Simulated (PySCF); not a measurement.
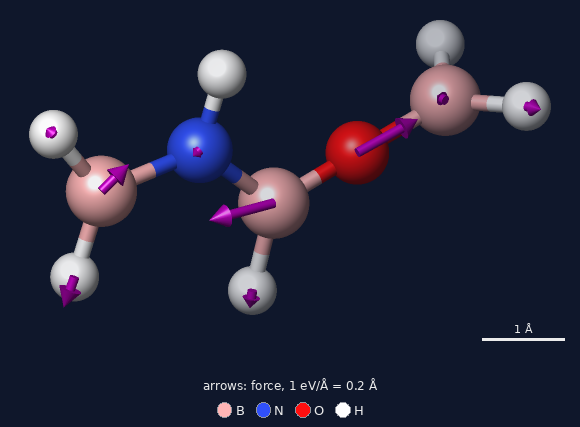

Starting geometry of B$_{3}$NH$_{6}$O with the computed forces as purple arrows. Style: ball-and-stick. Shown at a tilt.

The start comes from GFN2-xTB. Its atoms were then displaced at random by about 0.01 Å.

The calculation used PySCF 2.14.0, density-fitted response routines, PBE0-D3(BJ)/def2-SVP geometry optimisation, gas phase. 

> Is this structure relaxed? If not, where do the atoms go?

It isn't relaxed: the largest force vector, on a B atom, is 4.60 eV/Å. The final displacements follow the starting forces only in part (cosine between the two patterns 0.37). The atom that moves furthest after the best rigid fit is an H atom (0.11 Å). Largest moves by element: H 0.11 Å, B 0.08 Å, O 0.08 Å, N 0.06 Å. Near-neighbour distances that change, for instance: B–O 1.262 → 1.347 Å, B–H 1.135 → 1.207 Å, B–H 1.167 → 1.211 Å, B–N 1.449 → 1.431 Å. Bond angles that change, for instance: B–O–B 179.5° → 176.6°, B–N–B 128.7° → 125.9°, O–B–H 122.5° → 119.7°. The energy falls by 0.338 eV in 9 geometry steps. The run took 30 s on 1 thread of Arm Neoverse V1, on a shared host.
